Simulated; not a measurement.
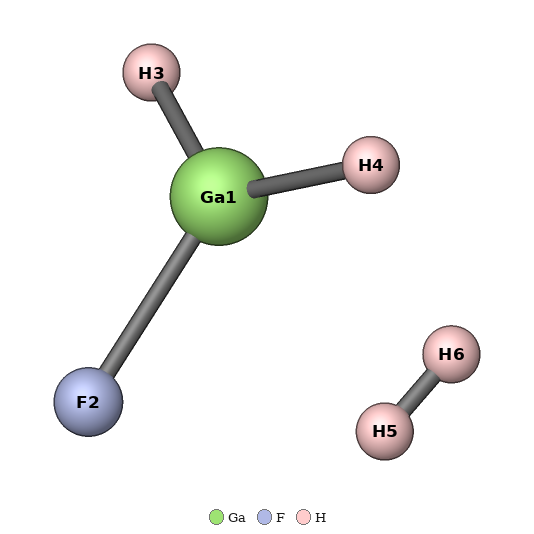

Sticks follow a distance rule. Harmonic vibrations computed with RKS PBE0-D4/def2-TZVP at a stationary point of the same level.

> Minimum or transition state?

A minimum: no imaginary frequency, and the lowest mode lies at 126 cm⁻¹.

> List the wavenumbers.

12 modes: 126, 149, 230, 284, 519, 553, 649, 657, 734, 2021, 2028, 4325 cm⁻¹.

Time and hardware: the PBE0-D4/def2-TZVP vibrational analysis behind this (6 atoms in its input) took 31 s of wall time on 2 threads of Arm Neoverse V1. The host was shared, so the time is rough. The program was a development build.
